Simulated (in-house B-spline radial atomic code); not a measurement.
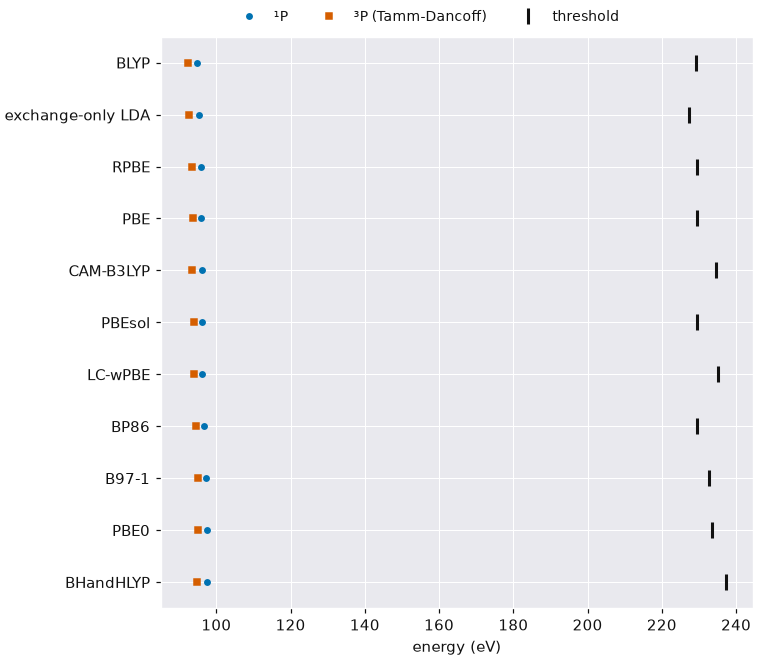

Ba¹⁰⁺ (Z = 56), configuration [Kr] 4d10. All runs are linear response, scalar-relativistic (spin-free X2C), without spin-orbit coupling, computed with an in-house B-spline radial code. The plot shows the lowest ¹P (full response) and ³P (Tamm-Dancoff) excitations, 4d→5p, by B97-1, BHandHLYP, BLYP, BP86, CAM-B3LYP, LC-wPBE, PBE, PBE0, PBEsol, RPBE and exchange-only LDA, with each method's ionisation threshold.

How do the methods compare?

The ¹P energy runs from 94.8 eV (BLYP) to 97.5 eV (BHandHLYP), the ³P energy from 92.3 eV (BLYP) to 95.1 eV (B97-1). The gap between the two (full singlet less Tamm-Dancoff triplet) is smallest for B97-1 (2.00 eV) and largest for BHandHLYP (2.72 eV). The thresholds spread from 227.4 eV to 237.3 eV. Spin-orbit splitting, absent here, is large and would split and mix these terms.

Time and hardware: 11 timed runs behind this took 2 to 5.2 s of wall time each (median 2.9 s), on one thread of Intel Xeon 6975P-C (Granite Rapids). The hosts were shared with other jobs.
